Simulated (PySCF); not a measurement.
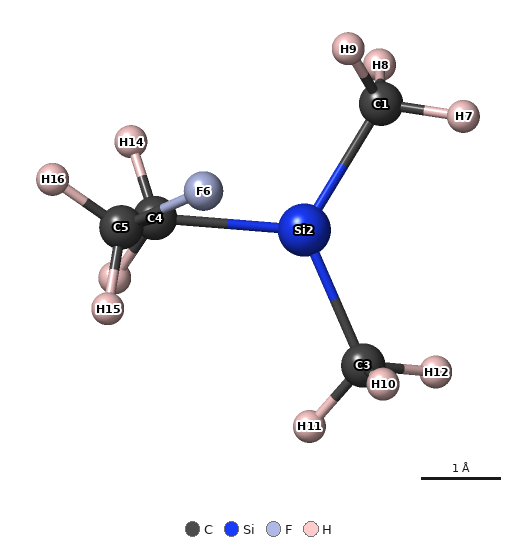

The structure as given in the input (ball-and-stick view, seen at a tilt; atoms are numbered from 1 in the order of the input).

**Run report: C$_{4}$H$_{10}$FSi (charge +1), NMR shielding calculation**

The run: NMR shielding calculation of C$_{4}$H$_{10}$FSi, charge +1. Method and program: GIAO PBE0/def2-SVPD NMR shielding, non-relativistic, gas phase (PySCF 2.14.0).

The geometry comes from this level: GFN2-xTB. It belongs to a series of runs on one base structure; here: PBE0/def2-SVPD; guess huckel. Figures and captions count atoms from 1; the log counts them from 0 in places.

**Input**
```
{"job": {"kind": "nmr", "xc": "PBE0", "basis": "def2-SVPD", "pop": false, "scf": {"guess": "huckel"}}, "charge": 1, "multiplicity": 1}
C     -1.473568    -1.454639     0.742719
Si    -0.644193    -0.012611    -0.129335
C     -1.232846     1.772726    -0.067269
C      1.001917    -0.380268    -1.013972
C      2.115231    -0.013690    -0.025810
F      1.614841    -0.177031     1.253310
H     -2.241798    -1.121124     1.440334
H     -1.948221    -2.137483     0.037378
H     -0.742290    -2.033780     1.310649
H     -0.924857     2.246284     0.866478
H     -0.825261     2.372033    -0.883930
H     -2.319566     1.842352    -0.114662
H      1.139885     0.174601    -1.942368
H      1.068346    -1.442163    -1.264966
H      2.414781     1.033589    -0.104312
H      2.989998    -0.659849    -0.115655
```

The first line tells a small driver script what to run in PySCF; the rest is the geometry in Å.

Machine: 1 CPU thread, shared host.

Run as:
```bash
OMP_NUM_THREADS=1 python <driver script> task.json out
```

**Log**
```
final grid: 122088 points
cycle   1  E = -540.5054248198  dE =  3.315e+00  |g| = 5.111e+00  |ddm| = 8.174e+00
cycle   2  E = -519.4238751177  dE =  2.108e+01  |g| = 8.585e+00  |ddm| = 2.334e+01
cycle   3  E = -545.8519133296  dE = -2.643e+01  |g| = 2.117e+00  |ddm| = 2.228e+01
cycle   4  E = -546.4688551677  dE = -6.169e-01  |g| = 1.122e+00  |ddm| = 3.519e+00
cycle   5  E = -546.8293126118  dE = -3.605e-01  |g| = 2.248e-01  |ddm| = 1.883e+00
cycle   6  E = -546.8407957159  dE = -1.148e-02  |g| = 6.019e-02  |ddm| = 4.265e-01
cycle   7  E = -546.8416460527  dE = -8.503e-04  |g| = 2.242e-02  |ddm| = 1.298e-01
cycle   8  E = -546.8417865674  dE = -1.405e-04  |g| = 5.658e-03  |ddm| = 3.618e-02
cycle   9  E = -546.8417943858  dE = -7.818e-06  |g| = 1.564e-03  |ddm| = 8.456e-03
cycle  10  E = -546.8417950158  dE = -6.301e-07  |g| = 3.573e-04  |ddm| = 2.428e-03
cycle  11  E = -546.8417950567  dE = -4.088e-08  |g| = 1.340e-04  |ddm| = 8.526e-04
cycle  12  E = -546.8417950622  dE = -5.447e-09  |g| = 3.282e-05  |ddm| = 2.419e-04
cycle  13  E = -546.8417950625  dE = -3.379e-10  |g| = 3.959e-06  |ddm| = 6.462e-05
converged SCF energy = -546.8417950625

GIAO shielding tensors (ppm)
atom      isotropic    diamagn.    paramagn.     s11        s22        s33       span
  0 C      176.015     255.111     -79.097    145.545    185.506    196.993     51.448
  1 Si      43.839     881.951    -838.112   -124.655    -79.684    335.856    460.511
  2 C      178.272     255.528     -77.256    152.014    185.643    197.157     45.143
  3 C      161.074     262.080    -101.006    122.473    178.820    181.928     59.454
  4 C      113.009     229.600    -116.591     72.622     90.817    175.589    102.967
  5 F      394.722     474.659     -79.937    322.698    394.126    467.342    144.644
  6 H       29.348      28.134       1.214     25.334     27.360     35.351     10.017
  7 H       29.836      26.053       3.783     26.064     27.133     36.311     10.248
  8 H       29.342      29.488      -0.146     25.501     27.802     34.724      9.224
  9 H       29.742      29.006       0.736     26.395     26.898     35.933      9.539
 10 H       29.152      29.473      -0.320     25.200     27.488     34.770      9.570
 11 H       29.465      26.442       3.023     25.373     27.172     35.851     10.477
 12 H       29.137      31.379      -2.242     26.054     26.773     34.585      8.532
 13 H       28.155      31.507      -3.352     25.450     27.046     31.970      6.520
 14 H       26.238      28.263      -2.026     22.865     26.208     29.640      6.775
 15 H       26.331      28.356      -2.025     22.784     25.735     30.473      7.690
```

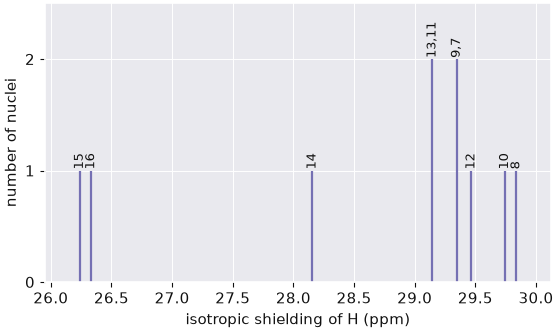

Isotropic shieldings of the hydrogen nuclei in this fixed geometry, labelled by atom number; shielding grows to the right, so chemical shift grows to the left. The least shielded is H15 (26.2 ppm), the most shielded H8 (29.8 ppm).

**Key numbers**

- outcome: converged
- total energy: −546.841795 hartree
- HOMO: −13.91 eV
- LUMO: −7.47 eV
- isotropic shielding, C: 113.0 to 178.3 ppm
- isotropic shielding, Si: 43.8 ppm
- isotropic shielding, F: 394.7 ppm
- isotropic shielding, H: 26.2 to 29.8 ppm
- wall time: 27 s
- peak memory: 0.77 GiB

**Remarks**

Settings chosen away from the usual ones: PBE0/def2-SVPD; guess huckel.

Hardware used: one thread of Arm Neoverse V1. The machine was shared with other jobs.
